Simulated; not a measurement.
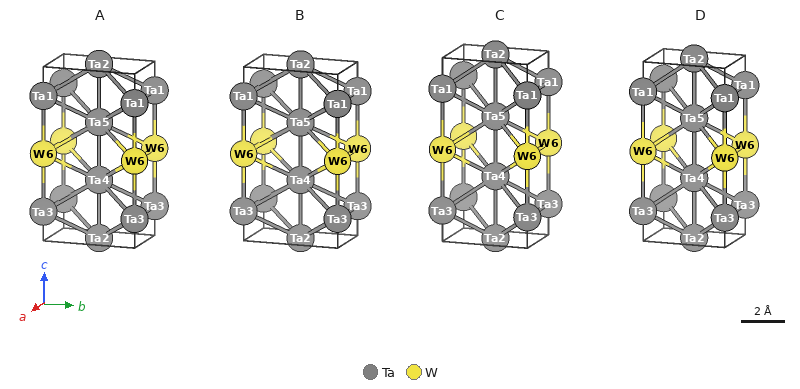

4 geometries from one relaxation of crystalline Ta5W (a generated structure, set up in Pmmm) (coarse preliminary run), in shuffled order. The picture is a ball-and-stick view of the cell of the calculation, seen slightly off an axis.

Computed with DFT PBE, scalar-relativistic, plane waves, PAW. (plane-wave cutoff 420 eV; k-point mesh 6 × 4 × 2; occupations gaussian; smearing width 0.1 eV; no spin polarisation; cell and atoms relaxed; force threshold 0.04 eV/Å; at most 70 steps)

### Put them in the order of the run, from the start to the converged end.

D, C, A, B. They are steps 0, 2, 5, 10, at +1.331 eV per cell of the calculation, +0.763 eV per cell of the calculation, +0.101 eV per cell of the calculation relative to the last. The largest moves relative to the cell, 0.022 Å, are those of Ta1 and Ta3. Ta3 goes along +c. W stays in place. Cell: a 2.878 → 2.798 Å (−2.8 %), b 4.070 → 4.679 Å (+15.0 %), c 8.634 → 8.368 Å (−3.1 %). Volume +8.3 %. Near-neighbour distances that change, for instance: Ta1–Ta2 2.878 → 3.072 Å, Ta4–W6 2.878 → 3.057 Å, Ta1–Ta5 2.878 → 3.057 Å, Ta1–W6 2.878 → 2.767 Å. The space group stays Pmmm (No. 47). The energy falls by 1.331 eV per cell of the calculation in 9 accepted moves (10 points after the start). Largest force component: 0.55 eV/Å at the start, 0.0033 eV/Å at the end. Pressure: 20.54 GPa at the start and 0.10 GPa at the end. At 1 point the geometry stayed and the basis and grid were re-selected for the new cell (energy shift of 10.7 meV per cell of the calculation at most each time).

Limits of the set-up: the k-point mesh may be coarse for a cell with partly filled bands.

Run time: the PBE cell relaxation behind this (6 atoms in its input) took 2.4 min of wall time on one thread of Intel Xeon at 2.5 GHz (Skylake/Cascade Lake), with a peak memory of 0.46 GiB. The command was `dft run input.yaml --threads 1 --pin off --max-ram 2560MiB --backend cpu --events-out ev --progress --plain --runs-dir out`. The host was shared, so the time is rough. The program was a development build.
